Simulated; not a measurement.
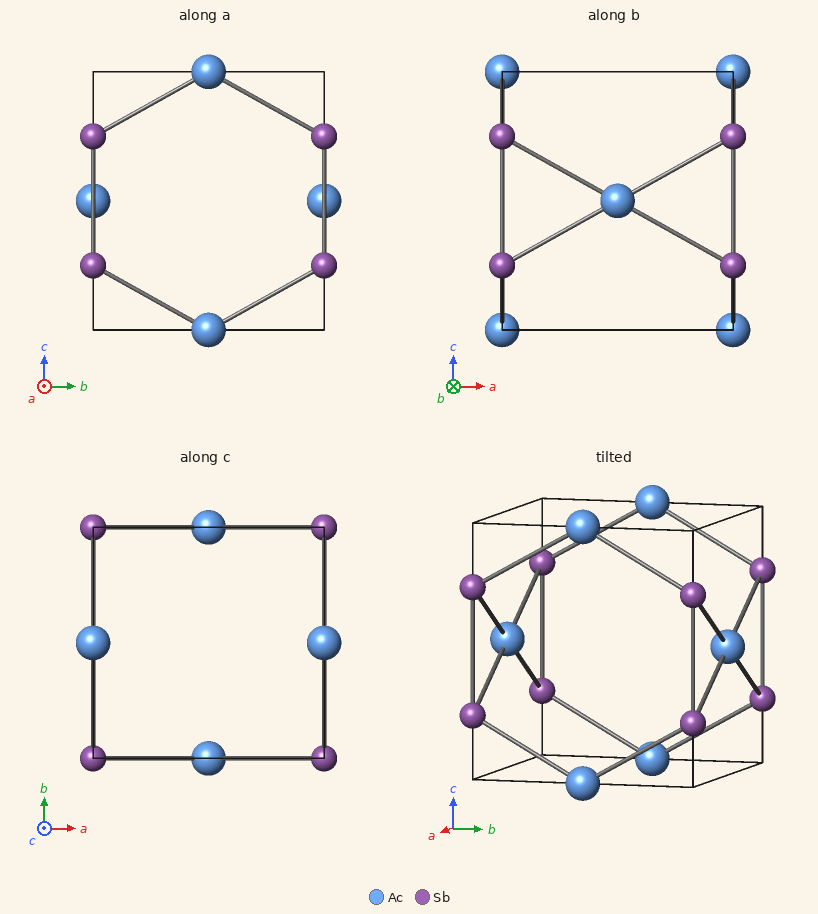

The image is a ball-and-stick drawing of a crystal, viewed along the a axis, along the b axis, along the c axis and slightly off an axis. Thin lines show the conventional unit cell, with boundary atoms drawn in all their periodic places.

Lattice parameters: a = 5.7243 Å, b = 5.7243 Å, c = 6.3965 Å, α = 90.000°, β = 90.000°, γ = 90.000°.

Q: Set out the cell and atoms as a CIF in P1 with every atom of the cell.

A:
```cif
data_structure
_symmetry_space_group_name_H-M 'P 1'
_symmetry_Int_Tables_number 1
_cell_length_a 5.7243
_cell_length_b 5.7243
_cell_length_c 6.3965
_cell_angle_alpha 90.000
_cell_angle_beta 90.000
_cell_angle_gamma 90.000
_cell_volume 209.60
loop_
_atom_site_label
_atom_site_type_symbol
_atom_site_fract_x
_atom_site_fract_y
_atom_site_fract_z
_atom_site_occupancy
Ac1 Ac 0.0000 0.5000 0.0000 1
Ac2 Ac 0.5000 0.0000 0.5000 1
Sb1 Sb 0.0000 0.0000 0.2500 1
Sb2 Sb 0.0000 0.0000 0.7500 1
```

The structure was taken from a structure type filled with these elements by a generator (whether the compound takes this form wasn't checked). The cell was then strained or its atoms displaced on purpose. It was set up as input for a calculation with the program.

Run time: the PBEsol fixed-volume relaxation behind this (4 atoms in its input) was stopped at its time limit after 19 s of wall time on 4 threads (processor not recorded). The program was a development build.
